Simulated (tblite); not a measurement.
## Run report: C$_{6}$H$_{5}$ClSSi, geometry relaxation (part 1 of 2)

- system: C$_{6}$H$_{5}$ClSSi
- method: GFN2-xTB geometry optimisation, gas phase (tblite 0.8.0)

It belongs to a series of runs on one base structure; here: H on C replaced by ethynyl.

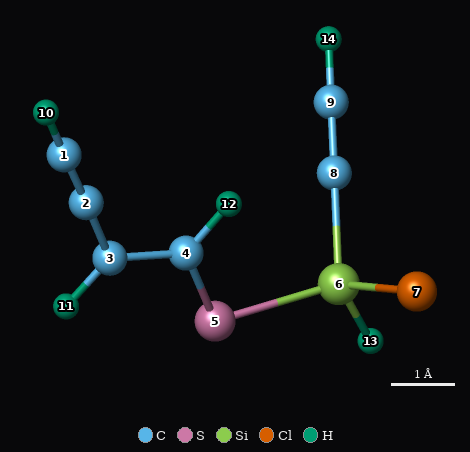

**Figure 1.** The starting structure (ball-and-stick view, seen at a tilt; atoms are numbered from 1 in the order of the input).

**Input**
```
{"job": {"kind": "relax", "xc": "GFN2-xTB", "basis": "xTB"}, "charge": 0, "multiplicity": 1}
C      3.864300     0.755800     0.831600
C      3.001800     0.180600     0.205900
C      2.014700    -0.520100    -0.513900
C      0.714700    -0.157600    -0.444200
S     -0.498400    -1.018200    -1.326600
Si    -2.374900    -0.089600    -0.823100
Cl    -2.298100     1.892100    -1.350800
C     -2.615500    -0.218200     1.030400
C     -2.772600    -0.310600     2.215500
H      4.606000     1.274400     1.383200
H      2.322400    -1.343700    -1.148500
H      0.421300     0.664100     0.204300
H     -3.476700    -0.726700    -1.572500
H     -2.909600    -0.382700     3.266700
```

The first line tells a small driver script what to run in tblite; the rest is the geometry in Å.

Hardware: 1 CPU thread, shared host.

Command:
```bash
OMP_NUM_THREADS=1 python <driver script> task.json out
```

**Log**
```
step      E/eV     max force
  0    -675.01415    1.184
  1    -675.02532    2.218
  2    -675.06005    0.783
  3    -675.06853    0.504
  4    -675.07322    0.446
  5    -675.07757    0.513
  6    -675.08162    0.216
  7    -675.08750    0.169
  8    -675.09071    0.231
  9    -675.09449    0.165
 10    -675.09728    0.149
 11    -675.09927    0.094
 12    -675.10025    0.075
 13    -675.10087    0.066
 14    -675.10143    0.080
 15    -675.10201    0.086
 16    -675.10249    0.071
 17    -675.10280    0.060
 18    -675.10298    0.040
 19    -675.10314    0.050
 20    -675.10331    0.050
 21    -675.10348    0.045
 22    -675.10366    0.038
 23    -675.10384    0.037
 24    -675.10405    0.056
 25    -675.10432    0.069
 26    -675.10464    0.071
 27    -675.10499    0.060
 28    -675.10529    0.045
 29    -675.10547    0.027
 30    -675.10556    0.027
 31    -675.10565    0.024
 32    -675.10575    0.035
 33    -675.10586    0.037
 34    -675.10598    0.030
 35    -675.10608    0.031
 36    -675.10618    0.027
 37    -675.10629    0.027
 38    -675.10638    0.022
 39    -675.10645    0.019
 40    -675.10652    0.022
 41    -675.10662    0.030
 42    -675.10674    0.034
 43    -675.10684    0.022
 44    -675.10690    0.016
 45    -675.10694    0.017
 46    -675.10701    0.030
 47    -675.10714    0.044
 48    -675.10731    0.043
 49    -675.10744    0.029
 50    -675.10750    0.018
 51    -675.10753    0.018
 52    -675.10756    0.023
 53    -675.10761    0.021
 54    -675.10764    0.013
 55    -675.10765    0.010
```

**Trajectory as extended XYZ (Å, eV, eV/Å), 34 of the 56 frames kept, from step=0 to step=55**
```
14
Properties=species:S:1:pos:R:3:forces:R:3 step=0 energy=-675.01415
C     3.8643    0.7558    0.8316   -0.4200  -0.2410  -0.2780
C     3.0018    0.1806    0.2059    0.6070   0.2500   0.3880
C     2.0147   -0.5201   -0.5139   -0.6090   0.3440   0.0350
C     0.7147   -0.1576   -0.4442    1.0590   0.2000   0.4900
S    -0.4984   -1.0182   -1.3266   -0.3010  -0.5360  -0.4360
Si   -2.3749   -0.0896   -0.8231   -0.5450   0.4880   0.3470
Cl   -2.2981    1.8921   -1.3508   -0.0020  -0.3270   0.1610
C    -2.6155   -0.2182    1.0304    0.0780   0.0590  -0.9370
C    -2.7726   -0.3106    2.2155   -0.0640  -0.0340   0.7070
H     4.6060    1.2744    1.3832   -0.2860  -0.2070  -0.2350
H     2.3224   -1.3437   -1.1485    0.0230   0.1110   0.1120
H     0.4213    0.6641    0.2043   -0.1180  -0.1840  -0.2310
H    -3.4767   -0.7267   -1.5725    0.5220   0.0600   0.2390
H    -2.9096   -0.3827    3.2667    0.0560   0.0170  -0.3620
14
Properties=species:S:1:pos:R:3:forces:R:3 step=2 energy=-675.06005
C     3.8633    0.7563    0.8317   -0.4400  -0.2700  -0.3020
C     3.0068    0.1794    0.2080    0.2790   0.0790   0.1610
C     2.0071   -0.5116   -0.5123    0.7760  -0.0980  -0.0350
C     0.7358   -0.1523   -0.4319   -0.7440  -0.1020  -0.1040
S    -0.5060   -1.0318   -1.3373   -0.0050   0.0060   0.0630
Si   -2.3889   -0.0760   -0.8152   -0.0270   0.1930   0.1250
Cl   -2.2982    1.8833   -1.3462   -0.0010  -0.0890   0.1050
C    -2.6161   -0.2180    1.0241   -0.0200   0.0310  -0.2610
C    -2.7715   -0.3099    2.2133   -0.0020   0.0040   0.1850
H     4.5971    1.2679    1.3759    0.0590   0.0220   0.0160
H     2.3227   -1.3396   -1.1445   -0.0380   0.1890   0.1540
H     0.4176    0.6595    0.1982   -0.1660   0.0640  -0.0120
H    -3.4619   -0.7252   -1.5658    0.2830  -0.0310   0.1180
H    -2.9084   -0.3826    3.2601    0.0450   0.0010  -0.2130
14
Properties=species:S:1:pos:R:3:forces:R:3 step=3 energy=-675.06853
C     3.8597    0.7544    0.8294    0.1470   0.1240   0.1230
C     3.0084    0.1787    0.2086   -0.0790  -0.1600  -0.1110
C     2.0181   -0.5123   -0.5125   -0.4490   0.2230   0.0500
C     0.7266   -0.1532   -0.4324    0.3100  -0.3390  -0.1430
S    -0.5066   -1.0327   -1.3373   -0.0440   0.0070   0.0590
Si   -2.3903   -0.0723   -0.8132    0.0330   0.1350   0.1140
Cl   -2.2982    1.8813   -1.3444    0.0020  -0.0270   0.0890
C    -2.6170   -0.2179    1.0242    0.0120   0.0530  -0.4890
C    -2.7708   -0.3094    2.2111   -0.0370  -0.0160   0.4380
H     4.5969    1.2674    1.3752   -0.0470  -0.0460  -0.0550
H     2.3221   -1.3365   -1.1420    0.0520   0.0260   0.0300
H     0.4151    0.6600    0.1975   -0.1790   0.0740   0.0010
H    -3.4568   -0.7255   -1.5637    0.2360  -0.0520   0.0900
H    -2.9078   -0.3826    3.2574    0.0440  -0.0010  -0.1970
14
Properties=species:S:1:pos:R:3:forces:R:3 step=5 energy=-675.07757
C     3.8580    0.7546    0.8291    0.1420   0.1160   0.1150
C     3.0111    0.1750    0.2081   -0.1920  -0.1270  -0.1290
C     2.0119   -0.5057   -0.5117    0.2520  -0.1240  -0.0650
C     0.7296   -0.1628   -0.4350   -0.4430   0.2150   0.1450
S    -0.5097   -1.0349   -1.3364   -0.0660  -0.0090   0.0450
Si   -2.3912   -0.0633   -0.8080    0.1660   0.0060  -0.0130
Cl   -2.2981    1.8784   -1.3393    0.0100   0.1230   0.0490
C    -2.6191   -0.2168    1.0193   -0.0490   0.0230   0.0660
C    -2.7696   -0.3084    2.2101    0.0300   0.0240  -0.1190
H     4.5949    1.2652    1.3726    0.0330  -0.0040  -0.0020
H     2.3236   -1.3325   -1.1384    0.0290   0.0520   0.0400
H     0.4066    0.6610    0.1952   -0.0630  -0.1860  -0.1780
H    -3.4427   -0.7277   -1.5581    0.1350  -0.0920   0.0280
H    -2.9060   -0.3828    3.2504    0.0170  -0.0180   0.0180
14
Properties=species:S:1:pos:R:3:forces:R:3 step=7 energy=-675.08750
C     3.8564    0.7559    0.8294   -0.0690  -0.0380  -0.0460
C     3.0106    0.1704    0.2064    0.0000   0.0930   0.0580
C     2.0093   -0.5036   -0.5134   -0.1440   0.0140   0.0370
C     0.7178   -0.1650   -0.4324    0.1270  -0.0860  -0.0660
S    -0.5162   -1.0375   -1.3329   -0.0140  -0.0630   0.0000
Si   -2.3823   -0.0552   -0.8046    0.0890  -0.0190  -0.0710
Cl   -2.2974    1.8839   -1.3319    0.0200   0.1650   0.0310
C    -2.6234   -0.2141    1.0162   -0.0080   0.0420  -0.0340
C    -2.7672   -0.3064    2.2058    0.0010   0.0050   0.0700
H     4.5964    1.2639    1.3710    0.0290  -0.0090  -0.0030
H     2.3269   -1.3278   -1.1344    0.0060  -0.0420  -0.0450
H     0.3938    0.6544    0.1853   -0.1260   0.0500   0.0290
H    -3.4223   -0.7353   -1.5517    0.0770  -0.0940  -0.0100
H    -2.9033   -0.3842    3.2451    0.0100  -0.0190   0.0490
14
Properties=species:S:1:pos:R:3:forces:R:3 step=8 energy=-675.09071
C     3.8549    0.7563    0.8291   -0.0770  -0.0490  -0.0570
C     3.0098    0.1692    0.2061   -0.0060   0.1340   0.0790
C     2.0060   -0.5024   -0.5137   -0.1290   0.0160   0.0600
C     0.7129   -0.1680   -0.4324    0.1990  -0.0870  -0.0780
S    -0.5198   -1.0400   -1.3309    0.0250  -0.1050  -0.0360
Si   -2.3758   -0.0510   -0.8040    0.0240   0.0000  -0.0740
Cl   -2.2966    1.8899   -1.3271    0.0240   0.1490   0.0290
C    -2.6260   -0.2119    1.0144    0.0090   0.0480  -0.0280
C    -2.7657   -0.3051    2.2041   -0.0040   0.0020   0.0890
H     4.5976    1.2629    1.3700    0.0070  -0.0250  -0.0180
H     2.3288   -1.3258   -1.1328   -0.0170  -0.0530  -0.0570
H     0.3844    0.6518    0.1804   -0.1120   0.0770   0.0650
H    -3.4095   -0.7412   -1.5483    0.0490  -0.0880  -0.0310
H    -2.9016   -0.3853    3.2431    0.0060  -0.0190   0.0580
14
Properties=species:S:1:pos:R:3:forces:R:3 step=10 energy=-675.09728
C     3.8509    0.7569    0.8280    0.0000  -0.0060  -0.0070
C     3.0033    0.1721    0.2074   -0.0830   0.0940   0.0330
C     1.9989   -0.5015   -0.5118    0.0390  -0.0240   0.0390
C     0.7064   -0.1743   -0.4342    0.0370   0.0160  -0.0330
S    -0.5252   -1.0521   -1.3291    0.1040  -0.0950  -0.0480
Si   -2.3614   -0.0408   -0.8063   -0.0890   0.0520  -0.0110
Cl   -2.2933    1.9104   -1.3150    0.0340   0.0240   0.0360
C    -2.6310   -0.2042    1.0115    0.0450   0.0510   0.0270
C    -2.7625   -0.3021    2.2027   -0.0020   0.0020   0.0260
H     4.5999    1.2589    1.3662   -0.0210  -0.0340  -0.0320
H     2.3311   -1.3234   -1.1319   -0.0610  -0.0140  -0.0160
H     0.3592    0.6475    0.1716   -0.0040  -0.0060   0.0290
H    -3.3794   -0.7591   -1.5433   -0.0030  -0.0490  -0.0650
H    -2.8977   -0.3887    3.2421    0.0050  -0.0120   0.0220
14
Properties=species:S:1:pos:R:3:forces:R:3 step=12 energy=-675.10025
C     3.8496    0.7568    0.8272    0.0180   0.0090   0.0080
C     2.9953    0.1796    0.2099   -0.0570   0.0150  -0.0030
C     1.9981   -0.5033   -0.5088    0.0160   0.0010  -0.0030
C     0.7063   -0.1748   -0.4368   -0.0700   0.0160  -0.0080
S    -0.5212   -1.0616   -1.3310    0.0180   0.0160   0.0080
Si   -2.3602   -0.0361   -0.8092   -0.0320  -0.0010   0.0240
Cl   -2.2898    1.9208   -1.3089    0.0340  -0.0510   0.0390
C    -2.6297   -0.1981    1.0126    0.0490   0.0430   0.0210
C    -2.7616   -0.3009    2.2040    0.0050   0.0070  -0.0230
H     4.6002    1.2558    1.3634    0.0040  -0.0010  -0.0060
H     2.3282   -1.3242   -1.1332   -0.0390   0.0180   0.0280
H     0.3505    0.6453    0.1704    0.0420  -0.0600  -0.0180
H    -3.3701   -0.7688   -1.5464    0.0050  -0.0050  -0.0480
H    -2.8961   -0.3908    3.2444    0.0090  -0.0060  -0.0200
14
Properties=species:S:1:pos:R:3:forces:R:3 step=13 energy=-675.10087
C     3.8495    0.7566    0.8269    0.0030   0.0020   0.0000
C     2.9926    0.1820    0.2108   -0.0240   0.0040   0.0010
C     1.9980   -0.5036   -0.5081   -0.0230   0.0180  -0.0080
C     0.7059   -0.1746   -0.4378   -0.0440  -0.0070  -0.0070
S    -0.5194   -1.0630   -1.3315   -0.0350   0.0350   0.0140
Si   -2.3616   -0.0357   -0.8093    0.0020  -0.0320   0.0140
Cl   -2.2883    1.9210   -1.3071    0.0320  -0.0470   0.0340
C    -2.6278   -0.1959    1.0133    0.0430   0.0370   0.0050
C    -2.7616   -0.3006    2.2043    0.0070   0.0070  -0.0180
H     4.6002    1.2552    1.3628    0.0100   0.0070   0.0010
H     2.3264   -1.3243   -1.1330   -0.0200   0.0140   0.0290
H     0.3507    0.6439    0.1706    0.0270  -0.0380  -0.0100
H    -3.3696   -0.7703   -1.5487    0.0130   0.0060  -0.0360
H    -2.8957   -0.3913    3.2447    0.0090  -0.0050  -0.0190
14
Properties=species:S:1:pos:R:3:forces:R:3 step=15 energy=-675.10201
C     3.8490    0.7564    0.8262   -0.0200  -0.0070  -0.0130
C     2.9867    0.1866    0.2125    0.0250   0.0010   0.0110
C     1.9956   -0.5024   -0.5072   -0.0510   0.0280  -0.0070
C     0.7026   -0.1757   -0.4401    0.0190  -0.0270   0.0040
S    -0.5195   -1.0643   -1.3317   -0.0840   0.0130  -0.0100
Si   -2.3630   -0.0360   -0.8087    0.0340  -0.0600  -0.0180
Cl   -2.2833    1.9196   -1.3010    0.0270  -0.0150   0.0170
C    -2.6223   -0.1894    1.0142    0.0230   0.0150  -0.0150
C    -2.7607   -0.2995    2.2038    0.0100   0.0050   0.0070
H     4.6009    1.2543    1.3614    0.0030   0.0070  -0.0010
H     2.3224   -1.3233   -1.1307    0.0160  -0.0070   0.0110
H     0.3504    0.6395    0.1699   -0.0210   0.0320   0.0290
H    -3.3652   -0.7735   -1.5542    0.0120   0.0180  -0.0170
H    -2.8941   -0.3927    3.2435    0.0070  -0.0030   0.0010
14
Properties=species:S:1:pos:R:3:forces:R:3 step=17 energy=-675.10280
C     3.8480    0.7564    0.8255   -0.0120   0.0020  -0.0050
C     2.9824    0.1894    0.2138    0.0120  -0.0080  -0.0020
C     1.9919   -0.5001   -0.5071   -0.0110   0.0020  -0.0010
C     0.6986   -0.1777   -0.4411    0.0000   0.0030   0.0220
S    -0.5245   -1.0654   -1.3323   -0.0090  -0.0260  -0.0250
Si   -2.3616   -0.0386   -0.8089    0.0050  -0.0140  -0.0130
Cl   -2.2776    1.9182   -1.2943    0.0220   0.0010   0.0040
C    -2.6171   -0.1831    1.0143    0.0050  -0.0100  -0.0030
C    -2.7590   -0.2981    2.2029    0.0140   0.0030   0.0100
H     4.6014    1.2537    1.3598   -0.0090   0.0000  -0.0080
H     2.3204   -1.3224   -1.1277    0.0230  -0.0080   0.0000
H     0.3474    0.6372    0.1699   -0.0360   0.0390   0.0280
H    -3.3590   -0.7760   -1.5592   -0.0100   0.0150  -0.0150
H    -2.8921   -0.3941    3.2422    0.0060   0.0030   0.0090
14
Properties=species:S:1:pos:R:3:forces:R:3 step=18 energy=-675.10298
C     3.8477    0.7565    0.8253   -0.0060   0.0060  -0.0010
C     2.9818    0.1897    0.2140   -0.0010  -0.0130  -0.0100
C     1.9909   -0.4996   -0.5072    0.0010  -0.0060   0.0020
C     0.6976   -0.1779   -0.4407   -0.0190   0.0120   0.0220
S    -0.5260   -1.0660   -1.3330    0.0280  -0.0240  -0.0150
Si   -2.3610   -0.0397   -0.8093   -0.0070   0.0050  -0.0030
Cl   -2.2759    1.9178   -1.2929    0.0210  -0.0010   0.0020
C    -2.6159   -0.1821    1.0143    0.0020  -0.0160   0.0030
C    -2.7583   -0.2978    2.2029    0.0150   0.0020   0.0040
H     4.6014    1.2537    1.3594   -0.0090  -0.0010  -0.0080
H     2.3207   -1.3224   -1.1271    0.0150   0.0000   0.0030
H     0.3461    0.6376    0.1706   -0.0290   0.0170   0.0110
H    -3.3581   -0.7760   -1.5606   -0.0160   0.0130  -0.0160
H    -2.8916   -0.3943    3.2422    0.0070   0.0050   0.0050
14
Properties=species:S:1:pos:R:3:forces:R:3 step=20 energy=-675.10331
C     3.8465    0.7569    0.8247   -0.0020   0.0070   0.0010
C     2.9810    0.1895    0.2137   -0.0140  -0.0100  -0.0110
C     1.9891   -0.4992   -0.5070    0.0030  -0.0070   0.0110
C     0.6955   -0.1776   -0.4388   -0.0240   0.0080   0.0080
S    -0.5263   -1.0681   -1.3350    0.0480   0.0030   0.0140
Si   -2.3609   -0.0418   -0.8102   -0.0080   0.0130   0.0080
Cl   -2.2717    1.9168   -1.2908    0.0180  -0.0040   0.0010
C    -2.6135   -0.1817    1.0146   -0.0040  -0.0230   0.0030
C    -2.7563   -0.2971    2.2033    0.0140   0.0010  -0.0060
H     4.6007    1.2537    1.3583   -0.0060   0.0010  -0.0060
H     2.3216   -1.3225   -1.1259   -0.0110   0.0170   0.0090
H     0.3427    0.6394    0.1727   -0.0110  -0.0280  -0.0200
H    -3.3588   -0.7746   -1.5643   -0.0140   0.0140  -0.0080
H    -2.8904   -0.3942    3.2427    0.0100   0.0080  -0.0040
14
Properties=species:S:1:pos:R:3:forces:R:3 step=22 energy=-675.10366
C     3.8446    0.7575    0.8237   -0.0040   0.0030  -0.0010
C     2.9792    0.1892    0.2132   -0.0050   0.0100   0.0100
C     1.9863   -0.4987   -0.5058   -0.0040   0.0020   0.0180
C     0.6923   -0.1773   -0.4365    0.0140  -0.0120  -0.0120
S    -0.5240   -1.0704   -1.3363   -0.0030   0.0160   0.0240
Si   -2.3611   -0.0437   -0.8110    0.0120  -0.0070  -0.0020
Cl   -2.2650    1.9154   -1.2879    0.0150   0.0010  -0.0020
C    -2.6107   -0.1825    1.0147   -0.0080  -0.0260  -0.0100
C    -2.7529   -0.2963    2.2036    0.0090  -0.0040  -0.0050
H     4.5994    1.2538    1.3565   -0.0010   0.0040  -0.0030
H     2.3217   -1.3214   -1.1239   -0.0310   0.0120   0.0020
H     0.3377    0.6396    0.1739   -0.0050  -0.0320  -0.0200
H    -3.3601   -0.7721   -1.5693   -0.0030   0.0200   0.0060
H    -2.8880   -0.3935    3.2429    0.0140   0.0110  -0.0040
14
Properties=species:S:1:pos:R:3:forces:R:3 step=23 energy=-675.10384
C     3.8434    0.7580    0.8232   -0.0020   0.0030   0.0000
C     2.9780    0.1893    0.2131    0.0010   0.0200   0.0210
C     1.9848   -0.4984   -0.5046   -0.0030   0.0040   0.0150
C     0.6907   -0.1776   -0.4356    0.0280  -0.0180  -0.0160
S    -0.5228   -1.0714   -1.3363   -0.0340   0.0070   0.0130
Si   -2.3609   -0.0445   -0.8113    0.0190  -0.0120  -0.0080
Cl   -2.2610    1.9148   -1.2861    0.0140   0.0040  -0.0030
C    -2.6095   -0.1836    1.0144   -0.0090  -0.0260  -0.0150
C    -2.7507   -0.2959    2.2036    0.0060  -0.0060  -0.0020
H     4.5987    1.2539    1.3554    0.0030   0.0070  -0.0010
H     2.3209   -1.3204   -1.1226   -0.0320   0.0010  -0.0060
H     0.3345    0.6386    0.1738   -0.0060  -0.0170  -0.0070
H    -3.3604   -0.7704   -1.5717    0.0010   0.0220   0.0110
H    -2.8863   -0.3929    3.2427    0.0160   0.0110  -0.0020
14
Properties=species:S:1:pos:R:3:forces:R:3 step=25 energy=-675.10432
C     3.8406    0.7598    0.8221    0.0100   0.0080   0.0080
C     2.9745    0.1905    0.2142    0.0020   0.0250   0.0310
C     1.9812   -0.4976   -0.5008    0.0030  -0.0010  -0.0040
C     0.6872   -0.1791   -0.4340    0.0130  -0.0120  -0.0120
S    -0.5217   -1.0740   -1.3357   -0.0580  -0.0320  -0.0200
Si   -2.3588   -0.0467   -0.8125    0.0100   0.0010  -0.0090
Cl   -2.2497    1.9138   -1.2819    0.0100   0.0030  -0.0020
C    -2.6075   -0.1883    1.0129   -0.0100  -0.0200  -0.0130
C    -2.7448   -0.2954    2.2029   -0.0020  -0.0110  -0.0020
H     4.5972    1.2547    1.3524    0.0170   0.0190   0.0090
H     2.3168   -1.3178   -1.1199   -0.0170  -0.0280  -0.0210
H     0.3256    0.6350    0.1729   -0.0010   0.0170   0.0230
H    -3.3607   -0.7648   -1.5769    0.0030   0.0180   0.0120
H    -2.8806   -0.3905    3.2422    0.0190   0.0110   0.0000
14
Properties=species:S:1:pos:R:3:forces:R:3 step=27 energy=-675.10499
C     3.8379    0.7633    0.8216    0.0180   0.0100   0.0140
C     2.9695    0.1937    0.2177   -0.0100   0.0030   0.0140
C     1.9770   -0.4970   -0.4958    0.0020  -0.0050  -0.0270
C     0.6827   -0.1815   -0.4324   -0.0400   0.0030   0.0010
S    -0.5237   -1.0799   -1.3359   -0.0070  -0.0520  -0.0290
Si   -2.3555   -0.0499   -0.8149   -0.0200   0.0310   0.0050
Cl   -2.2328    1.9123   -1.2766    0.0070   0.0010   0.0010
C    -2.6056   -0.1977    1.0098   -0.0090  -0.0050   0.0040
C    -2.7364   -0.2956    2.2016   -0.0090  -0.0130  -0.0120
H     4.5964    1.2578    1.3491    0.0210   0.0270   0.0150
H     2.3096   -1.3162   -1.1177    0.0120  -0.0290  -0.0100
H     0.3137    0.6306    0.1731    0.0190   0.0160   0.0240
H    -3.3625   -0.7545   -1.5834   -0.0050   0.0050   0.0040
H    -2.8709   -0.3858    3.2416    0.0220   0.0080  -0.0040
14
Properties=species:S:1:pos:R:3:forces:R:3 step=28 energy=-675.10529
C     3.8372    0.7652    0.8218    0.0110   0.0050   0.0100
C     2.9672    0.1954    0.2199   -0.0120  -0.0090   0.0010
C     1.9751   -0.4968   -0.4941   -0.0030  -0.0010  -0.0260
C     0.6802   -0.1826   -0.4318   -0.0450   0.0020   0.0030
S    -0.5251   -1.0837   -1.3368    0.0180  -0.0360  -0.0140
Si   -2.3546   -0.0509   -0.8159   -0.0240   0.0300   0.0070
Cl   -2.2251    1.9114   -1.2746    0.0050   0.0050   0.0030
C    -2.6050   -0.2023    1.0085   -0.0080   0.0030   0.0060
C    -2.7330   -0.2962    2.2008   -0.0100  -0.0120  -0.0120
H     4.5966    1.2600    1.3482    0.0100   0.0220   0.0100
H     2.3064   -1.3164   -1.1172    0.0200  -0.0130   0.0050
H     0.3093    0.6292    0.1740    0.0250   0.0000   0.0110
H    -3.3639   -0.7494   -1.5861   -0.0100  -0.0010   0.0000
H    -2.8660   -0.3834    3.2413    0.0220   0.0040  -0.0050
```

Cost: the GFN2-xTB geometry optimisation behind this (14 atoms in its input) took 0.45 s of wall time on one thread of Arm Neoverse V2, with a peak memory of 0.17 GiB. The machine was shared with other jobs, which can slow a run.
